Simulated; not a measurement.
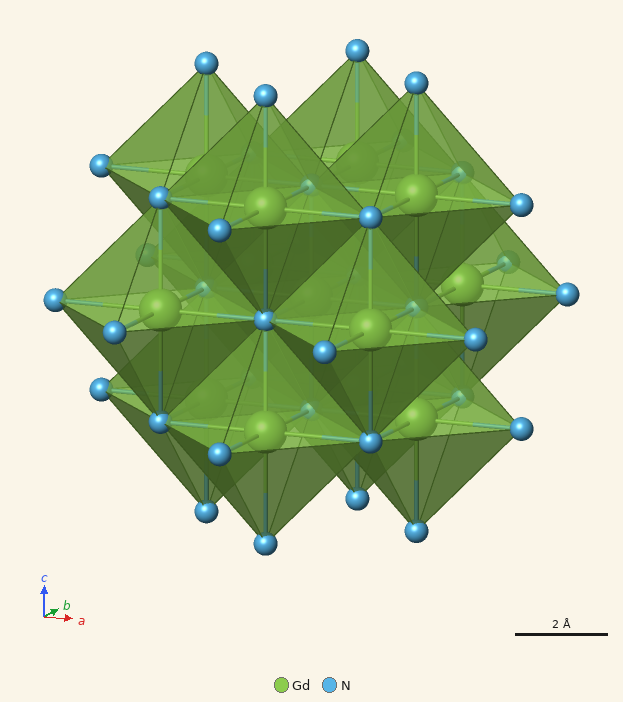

Fig. 1: The structure (polyhedral view of the cell 4 times as large as that of the calculation, set on its symmetry axes, seen slightly off an axis; polyhedra are completed across the faces of the cell). An atom can appear more than once, as a periodic image.

**Single-point calculation of GdN**

System: GdN (Fm-3m, 2 atoms in the cell).
Method: DFT PBE+U, scalar-relativistic, plane waves, PAW, Ueff = 6 eV on Gd f, spin-polarised.

Figures and captions count atoms from 1; the log counts them from 0 in places.

### Input file
```yaml
crystal:
  lattice:
    - [0.0, 2.4994985661, 2.4994985661]
    - [2.4994985661, 0.0, 2.4994985661]
    - [2.4994985661, 2.4994985661, 0.0]
  atoms:
    - { symbol: Gd, position: [0.5, 0.5, 0.5], spin: 7.0 }
    - { symbol: "N", position: [0.0, 0.0, 0.0] }
basis:
  ecutwfc: 420
  ecutrho_ratio: 4
kpoints:
  mp_grid: { grid: [10, 10, 10] }
hamiltonian:
  xc: pbe
  hubbard: { sites: [{ species: Gd, l: f, u_eff: 6.0 }] }
scf:
  occupations: { method: gaussian, width: 0.05 }
  lower_state_search: "off"
output:
  forces: true
  stress: true
  eigenvalues: true
  populations: true
  hubbard: { sites: [{ species: Gd, l: f }] }
magnetization:
  spin_polarized: true
checkpoint:
  read: start.run
  write: ck
  compress: false
  write_wavefunctions: false
  write_every: 100000
```

Run on 4 threads of Arm Neoverse V2, 24 GiB of memory available, shared host.

Launched with:
```bash
dft run input.yaml --threads 4 --pin off --max-ram 9216MiB --backend cpu --events-out ev --progress --plain --runs-dir out
```

### The program's output
```
Gd: projections on atomic orbitals take those of the free atom [Kr 4d10] 4f7 5s2 5p6 5d1 6s2, of charge +0.00 (hamiltonian.pseudopotentials.projection_atoms); the dataset's partial waves leave at most 2.5e-4 of an orbital's norm unspanned inside its sphere
N: projections on atomic orbitals take those of the free atom [He] 2s2 2p3, of charge +0.00 (hamiltonian.pseudopotentials.projection_atoms); the dataset's partial waves leave at most 9.3e-9 of an orbital's norm unspanned inside its sphere
Engine: dft, aarch64-unknown-linux-gnu
Pseudopotentials: kind: paw
Pseudopotential: Gd, paw, valence charge 18, recommended cutoff 420 eV (normal), Gd.paw
Pseudopotential: N, paw, valence charge 5, recommended cutoff 420 eV (normal), N.paw
Functional definition: PBE
  parameter kappa = 0.804
  parameter beta = 0.06672455060314922
  exchange = pbe_x(kappa = kappa, mu = beta*pi^2/3)
  correlation = pbe_c(beta = beta)
Crystal: 2 atoms, lattice volume = 31.231 Å³
Basis set: ecut = 420 eV, 609 PW (Γ), exchange–correlation on 48×48×48 points (8 copies of the dense FFT grid, shifted against one another)
Bands: 19, of which v1, the nominal top of the filled ones, is band 12 counted from 1 (11 counted from 0)
Symmetry: 48 space group operations
Space group: Fm-3m (ITA 225), of the structure as read, at distance tolerance 3.1e-5 Å
Magnetic group: BNS 225.116 (UNI 1618), of the structure as read, at distance tolerance 3.1e-5 Å
k-points: 47 of 1000
Non-local potential: Gd, projectors of the file, l = 0: 3, l = 1: 2, l = 2: 2, l = 3: 3
Non-local potential: N, projectors of the file, l = 0: 2, l = 1: 2, l = 2: 1
PAW form: soft (Blöchl's): semilocal exchange-correlation on the pseudo side does not see the compensation charge
PAW one-centre angular grid: Gd, 590 points (default); XC on 64 Gauss nodes
PAW one-centre angular grid: N, 110 points (default); XC on 64 Gauss nodes
Initial density: read from a saved state, or passed on in memory by an earlier SCF of this step, an earlier step, the calling program or the single point that the run made first
Stability of the state it starts from, as read at its close in the collinear treatment: not read negative (Ritz values of 1 − χ₀K, real part plus size of imaginary part, from 0.43 to 0.91, by its mixing steps under the symmetry group of the SCF that read it); its run was given moments
Starting moments: Σ|m| = 7 μB on 1 of 2 sites; this step starts from the density that it was given
Initial wavefunctions: pseudopotential atomic-orbital guess
Functional: x = pbe(κ = 0.804, μ = 0.2195149727645171), c = pbe(β = 0.06672455060314922)
iter 1 solved again at ethr=2.62e-7 eV; its pass at ethr=3.10e-3 eV (dr2=6.02e-5 eV) is discarded
SCF iter   1: F=—  HF=-9719.126055 eV  |F-HF|=—  |Δ(HF+E_count)|=         —  Δρ=5.55e-4 (↑1.52e-4 ↓5.55e-4)  dr2=7.59e-5  dr2_m=3.45e-5  M=7.000 μB ∫|m|=7.298 μB  β_m=0.30  ethr=2.62e-7  ⟨swp⟩=3.1  Hψ=12866  notcnv=0
preconditioner: auto → none  [insulator: Δε(μ)=0.262 eV  Ē_g=14.767 eV  σ=0.050 eV  W_gap=0.50  n_scr=14 (ndim 8)  ℏωp=30.4 eV  f_vac=0.000  D(μ)=0.14/eV (n_scr^D=0)  ε∞_Penn≈5.3]
SCF iter   2: F=—  HF=-9719.126062 eV  |F-HF|=—  |Δ(HF+E_count)|=   7.35e-6  Δρ=3.59e-4 (↑3.59e-4 ↓2.51e-4)  dr2=7.00e-6  dr2_m=2.57e-5  M=7.000 μB ∫|m|=7.296 μB  β_m=0.33  ethr=2.62e-7  ⟨swp⟩=2.0  Hψ=2405  notcnv=0
preconditioner: auto → Kerker (q_TF=auto, 2.593 Å⁻¹)  [metal: Δε(μ)=0.000 eV  Ē_g=14.769 eV  σ=0.050 eV  W_gap=0.00  n_scr=14 (ndim 8)  ℏωp=30.4 eV  f_vac=0.000  D(μ)=0.14/eV (n_scr^D=0)]
spin=Collinear: Kerker preconditioning applied to the charge; magnetization (m = ρ↑ − ρ↓) channel mixes plain (no charge-response kernel on spin).
SCF iter   3: F=—  HF=-9719.126076 eV  |F-HF|=—  |Δ(HF+E_count)|=   1.38e-5  Δρ=2.64e-4 (↑2.64e-4 ↓2.35e-4)  dr2=1.39e-6  dr2_m=1.75e-5  M=7.000 μB ∫|m|=7.295 μB  β_m=0.26  ethr=3.04e-8  ⟨swp⟩=2.0  Hψ=2251  notcnv=0
SCF iter   4: F=—  HF=-9719.126095 eV  |F-HF|=—  |Δ(HF+E_count)|=   1.88e-5  Δρ=1.58e-4 (↑1.57e-4 ↓1.58e-4)  dr2=4.16e-7  dr2_m=6.99e-6  M=7.000 μB ∫|m|=7.293 μB  β_m=0.50  ethr=6.06e-9  ⟨swp⟩=2.8  Hψ=2952  notcnv=0
SCF iter   5: F=-9719.126107 eV  HF=-9719.126106 eV  |F-HF|=1.14e-7  |Δ(HF+E_count)|=   1.15e-5  Δρ=2.50e-5 (↑1.12e-5 ↓2.50e-5)  dr2=6.71e-8  dr2_m=7.89e-8  M=7.000 μB ∫|m|=7.289 μB  ethr=4.35e-10  ⟨swp⟩=4.5  Hψ=9499  notcnv=0
SCF 1 converged in 5 iterations: F = -9719.126107 eV  dr2 = 6.71e-8
  greatest PAW one-centre occupation: 0.999 electrons in one spin orbital (limit 2), on the Gd atom at site 0 (counted from 0), in its partial waves of l = 0
SCF converged after 5 iterations
Magnetization: 7.0000 μB (15.0000 up, 8.0000 down)
Absolute magnetization: 7.2887 μB (∫|ρ↑−ρ↓|, with the PAW one-centre terms)
Spin contamination: 0.0291 ħ² per cell (⟨S²⟩ above its minimum at these occupations)
Per-site moments (μB) at R_I (Å): [(6.935365156445394, 1.0310431585162503), (-0.14282419800103022, 1.0310431585162503)]
Free energy (F): -9719.126107 eV
Harris-Foulkes:  -9719.126106 eV  (|F-HF|=1.14e-7)
Internal energy: -9719.125937 eV  (E = F + TS)
E sigma→0 (E₀):  -9719.126022 eV
Entropy (-TS):   -0.000169 eV (-0.085 meV/atom)
Fermi energy:    14.299491 eV
--- Per-component energies (eV) ---
  E_band       = 44.004372
  E_kinetic    = 536.143273
  E_local      = -1906.948496  (includes V_loc(G=0)·N_el)
  E_nonlocal   = 329.305578
  E_hartree    = 779.294526
  E_xc         = -296.284280
  E_vxc        = -333.069995  (∫ρ·V_xc dr)
  E_hubbard    = 0.136091  (on-site DFT+U / exact-exchange correction)
  E_vhub       = -20.814736  (the Hubbard potential's part of the band-sum identity)
  E_paw        = -6573.690454  (= ΣΔE_a)
  E_vpaw       = -119.198199  (= ΣTr[D̂ρ^β])
  E_aug_tail   = 0.000092  (compensation charges beyond the density's cutoff)
  E_ewald      = -2587.082266
  E_smearing   = -0.000169  (= −TS)
  E_closure    = -0.000000  (closes the sum)
  Σ components = -9719.126107   (vs F -9719.126107, Δ=0.00e0)
--- Forces (eV/Å), atoms counted from 1 ---
  atom   1  Gd     0.00000000    -0.00000000     0.00000000
  atom   2  N     -0.00000000     0.00000000    -0.00000000
  max |Σ_I F_I| component: 2.14e-29 eV/Å
--- Stress (GPa, compression-positive) ---
        0.273740       0.000000       0.000000
       -0.000000       0.273740      -0.000000
        0.000000      -0.000000       0.273740
  P = ⅓ Tr σ = 0.2737 GPa (2.737 kbar)
--- Band table (eV; the first three rows and the last of 94) ---
  k-point 0 ↑: bands = ["-29.5135", "-6.5303", "-6.5303", "-6.5303", "1.4383", "7.7719", "7.7719", "7.7719", "7.7824", "8.0072", "8.0072", "8.0072", "14.5597", "14.5597", "14.5597", "16.8295", "16.8295", "16.8295", "17.5865"]
  k-point 1 ↑: bands = ["-29.5052", "-6.6510", "-6.5390", "-6.5390", "1.6049", "7.7734", "7.7874", "7.7874", "7.7940", "7.9938", "7.9938", "8.0077", "13.8238", "14.1324", "14.1324", "16.9754", "17.1000", "17.1000", "18.2486"]
  k-point 2 ↑: bands = ["-29.4834", "-6.9485", "-6.5616", "-6.5616", "2.0253", "7.7884", "7.8275", "7.8300", "7.8300", "7.9611", "7.9611", "8.0090", "12.5336", "13.3136", "13.3136", "17.2922", "17.7893", "17.7893", "19.5376"]
  k-point 46 ↓: bands = ["-26.3013", "-5.0742", "-4.8735", "-4.7742", "2.2141", "12.1829", "13.0848", "13.0929", "17.0436", "18.4827", "19.1089", "19.1380", "19.2086", "19.2501", "19.3025", "19.6526", "20.2444", "22.0038", "23.1563"]
Occupation matrices written to [file]
--- Löwdin populations: 2 sites ---
  site symbol       q [e]    m [muB]
     0     Gd     17.2791     7.1604
     1      N      5.6838    -0.1621
  spilling = 0.001617 (of n_electrons = 23.000000)
--- Occupation matrices: 1 shell (run DFT+U table (all-electron-ortho-atomic); ε = 6.90e-3) ---
  Gd0 f_4F: site group Oh (m-3m)
  Gd0 f_4F up     Tr n = 6.9916  λ = 0.998 0.998 0.998 0.999 0.999 0.999 0.999  [7× z3 0.14 (T1u 0.43) T1u(0.43)]
  Gd0 f_4F dn     Tr n = 0.0373  λ = 0.000 0.003 0.003 0.003 0.009 0.009 0.009  [7× z3 0.14 (T1u 0.43) T1u(0.43)]
  Tr n, λ and their labels are of the run-group-symmetrised matrices; stabiliser: 48 of 96 elements of G0×{1,Θ} (closed), max defect 4.0e-15 at τ = 1.5e-3
```

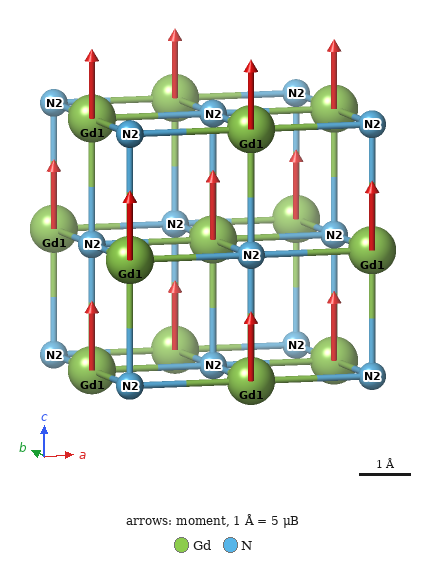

Fig. 2: Magnetic moments of the sites as red arrows (ball-and-stick view of the cell 4 times as large as that of the calculation, set on its symmetry axes, seen slightly off an axis; atoms are numbered from 1 in the order of the input); small moments hardly show. The run is collinear, so the axis drawn is arbitrary. Site moments: Gd1 (6.94 μB); N2 (−0.14 μB). They are counted near the atoms and needn't add up to the moment of the cell.

### Key numbers

```json
{"quantity": "outcome", "value": "converged"}
{"quantity": "space group (tolerance 0.01 Å)", "value": "Fm-3m (225)"}
{"quantity": "electrons treated", "value": "23"}
{"quantity": "free energy", "value": "−9719.1261 eV"}
{"quantity": "Fermi energy", "value": "14.299 eV"}
{"quantity": "gap on the k-point mesh", "value": "none (metallic)"}
{"quantity": "net moment of the cell", "value": "7.00 μB"}
{"quantity": "integrated absolute moment", "value": "7.29 μB"}
{"quantity": "pressure", "value": "0.27 GPa"}
{"quantity": "largest force (length of the vector)", "value": "under 0.001 eV/Å"}
{"quantity": "wall time", "value": "1.7 s (CPU time 4.6 s)"}
{"quantity": "peak memory", "value": "0.35 GiB"}
```

### Remarks

The program warns: the state was not tested for a lower one. DFT+U on an f shell has many self-consistent states, and spin–orbit coupling is left out here.
